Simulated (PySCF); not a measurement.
# CH$_{2}$F$_{3}$GeS, doublet, SMILES `F[C](F)(F)[GeH][SH]`: electronic structure

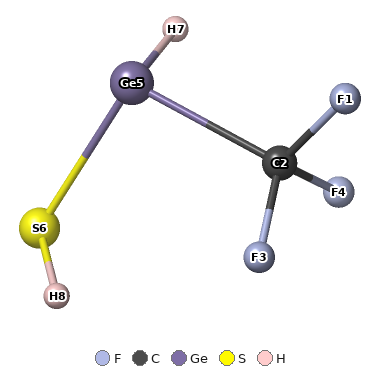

The molecule, with its atoms numbered as below. No frequency check shows the geometry to be a minimum.

Coordinates in Å:

```
F1       2.3118    0.5478    0.2814
C2       1.2439   -0.2053   -0.0048
F3       1.2598   -1.2552    0.8372
F4       1.4126   -0.6863   -1.2458
Ge5     -0.5613    0.8559    0.0935
S6      -2.0188   -0.8366   -0.0795
H7      -0.6203    1.3591   -1.3987
H8      -1.4387   -1.5877    0.8530
```

Part 1: Bonding charge

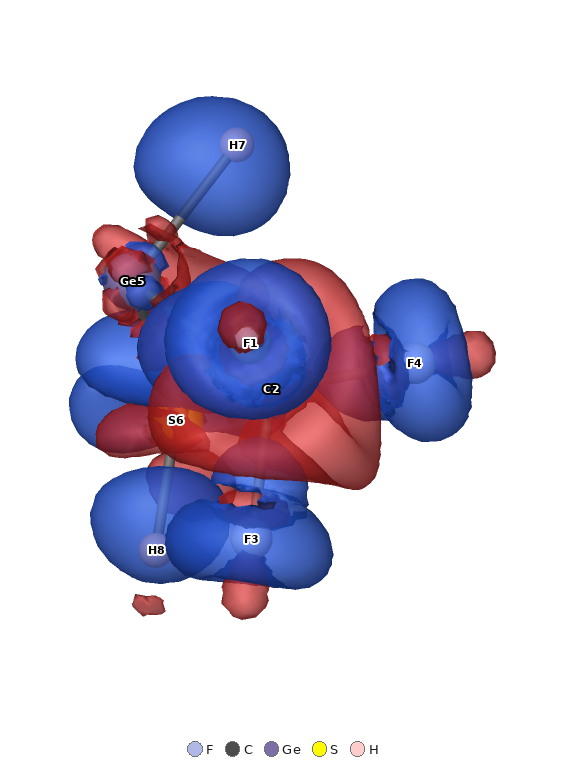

Deformation density (molecule less spherical, spin-averaged free atoms at the same positions), surfaces at ±0.06 e/Å³; blue: gain, red: loss.

Computed with PySCF, B3LYP/def2-TZVP, geometry: GFN2-xTB. The stability of the open-shell solution wasn't checked. GFN2-xTB doesn't know the spin state, so this open-shell geometry is rough.

Q: Describe the bonding that the map shows.

A: S6–H8: +0.45 e/Å³ at the bond critical point (bond length 1.33 Å, Mayer order 0.9). Ge5–H7: +0.24 e/Å³ at the bond critical point (bond length 1.58 Å, Mayer order 0.9). C2–Ge5: +0.18 e/Å³ at the bond critical point (bond length 2.10 Å, Mayer order 0.9). F1–C2: +0.13 e/Å³ at the bond critical point (bond length 1.34 Å, Mayer order 1.1). C2–F4: +0.12 e/Å³ at the bond critical point (bond length 1.34 Å, Mayer order 1.1). C2–F3: +0.11 e/Å³ at the bond critical point (bond length 1.35 Å, Mayer order 1.1); up to 0.6 Å beside the axis the gain reaches +0.35 e/Å³. Ge5–S6: +0.11 e/Å³ at the bond critical point (bond length 2.24 Å, Mayer order 1.2). In all, 1.7 electrons gather in the regions of gain relative to the promolecule. A small or negative value marks a very polar bond, one between electron-rich atoms, whose free-atom densities already overlap strongly, a long bond to a heavier atom, or a closed-shell contact such as a hydrogen bond.

Q: Where do the Hirshfeld charges lie?

A: The highest Hirshfeld charge is on Ge5 (+0.24 e), the lowest on F1 (−0.11 e).

| atom | charge (e) |
| --- | --- |
| F1 | −0.11 |
| C2 | +0.17 |
| F3 | −0.11 |
| F4 | −0.10 |
| Ge5 | +0.24 |
| S6 | −0.08 |
| H7 | −0.06 |
| H8 | +0.05 |

Part 2: Bond critical points

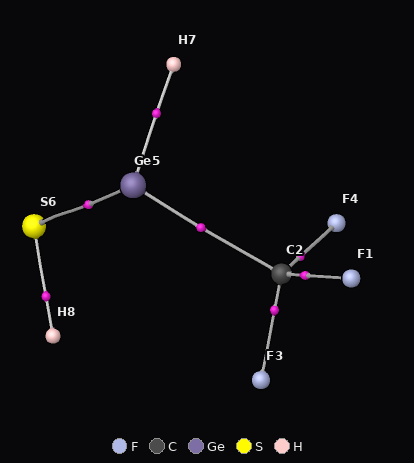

Molecular graph of the electron density (QTAIM): bond paths, bond critical points (magenta), ring points (cyan, if any); weak paths are dashed.

Q: How many critical points of each kind are there, and does the count close?

A: 8 nuclei, 7 bond, 0 ring and 0 cage critical points: 8 − 7 + 0 − 0 = 1, as the Poincaré–Hopf relation requires.

Q: Tabulate density, Laplacian, ellipticity and energy density at the bond critical points (atomic units).

A:
```csv
bond,length (Å),ρ (a.u.),∇²ρ (a.u.),ε,H (a.u.)
F1–C2,1.338,0.285,−0.43,0.18,−0.449
C2–F4,1.342,0.282,−0.44,0.20,−0.443
C2–F3,1.346,0.279,−0.45,0.19,−0.436
S6–H8,1.331,0.221,−0.66,0.05,−0.214
Ge5–H7,1.576,0.125,+0.03,0.01,−0.069
C2–Ge5,2.096,0.105,+0.05,0.02,−0.047
Ge5–S6,2.240,0.098,+0.05,0.15,−0.045
```

Q: What kind of interaction is C2–Ge5?

A: Polar or intermediate (positive Laplacian, negative energy density H): ρ = 0.105, ∇²ρ = +0.05, H = −0.047 a.u.

Part 3: Electrostatic potential

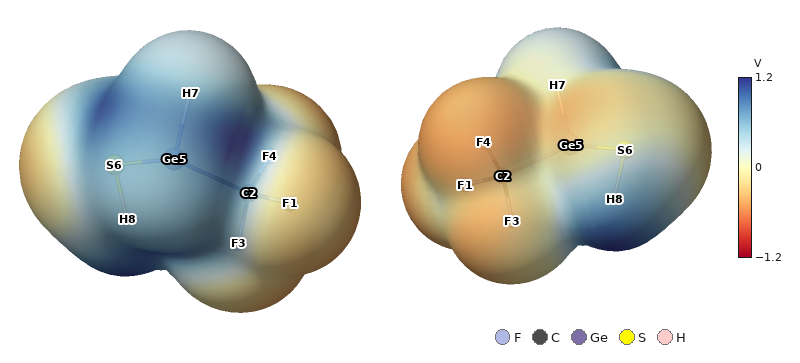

Electrostatic potential on the surface of electron density 0.001 a.u. (back view left, front view right).

Q: Where are the extremes of the potential on the surface?

A: Highest: 1.18 V, 1.3 Å from H8. Further maxima include 0.09 V, over the middle of F1, C2, F3 and F4, about 1.9 Å from them. Lowest: −0.50 V, 1.7 Å from F4. Further minima include −0.34 V, 2.2 Å from S6. The surface is sampled at points, so like sites can differ by a few per cent and only the strongest of them is named.

Part 4: Spin density

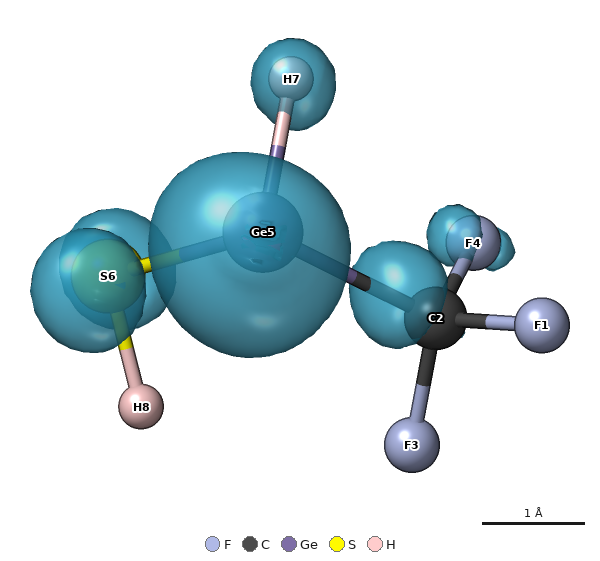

Spin density ρα − ρβ at ±0.05 e/Å³ (light blue: excess α, orange: excess β).

Q: Give the atomic spin populations that go with this picture.

A: Hirshfeld spin populations: Ge5 +0.57, S6 +0.22, C2 +0.08 and H7 +0.08. ⟨S²⟩ = 0.75, as for a pure state.

Part 5: In an electric field

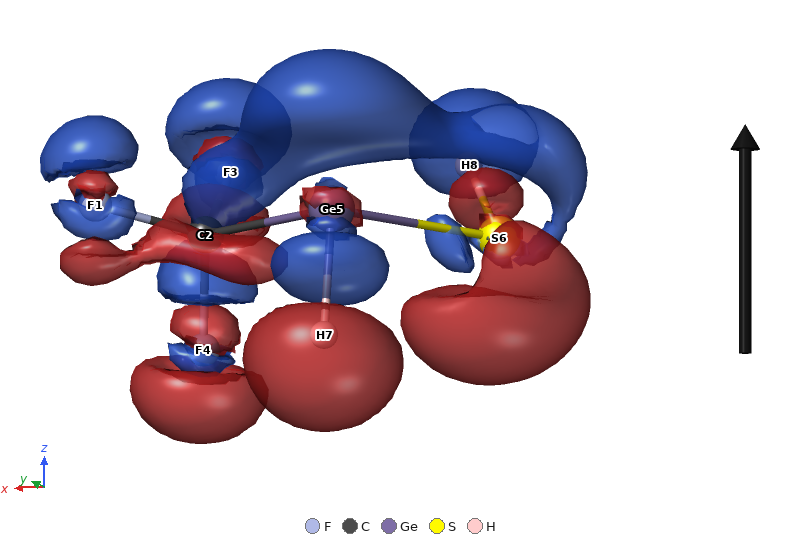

Change of the electron density in a uniform field of 0.41 V/Å along +z (arrow), surfaces at ±0.003 e/Å³ (red: gain, blue: loss).

PySCF calculation, PBE0/def2-SVPD, gas phase; geometry: GFN2-xTB. The stability of the open-shell solution wasn't checked. GFN2-xTB doesn't know the spin state, so this open-shell geometry is rough.

Q: How large is the response?

A: The induced dipole is 1.23 D (along the field); α along this axis, from the fields in both directions, is 61 bohr³ (9.0 Å³).

Q: Which atoms gain and lose the most charge?

A: Electrons gather most on H7 (Hirshfeld charge changes by −0.024 e) and leave Ge5 most (+0.025 e); 0.112 electrons are displaced in all.

Part 6: Removing or adding an electron

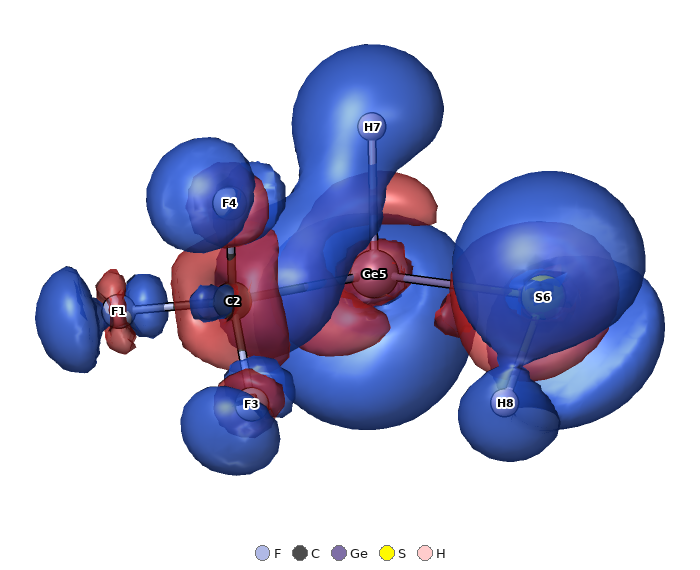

Fukui function f⁻ = ρ(N) − ρ(N−1) at fixed geometry, surfaces at ±0.015 e/Å³ (blue positive, red negative).

PySCF calculation, B3LYP/def2-SVPD, gas phase; geometry: GFN2-xTB. GFN2-xTB doesn't know the spin state, so this open-shell geometry is rough.

Q: Which atoms respond most to the removal of an electron?

A: f⁻ (Hirshfeld-condensed) is largest on Ge5 (0.33) and S6 (0.30); the vertical ionisation energy is 9.11 eV (to the singlet cation, which needn't be its lowest state). Condensed values hint at sites of electrophilic attack but needn't mark the atom that reacts. Shares this close don't rank the sites. Orbital relaxation makes it negative in places (0.15 e in all).

The PySCF runs shown took 97 s, 2.4 min and 110 s on 1 thread of Arm Neoverse V1 (shared host).
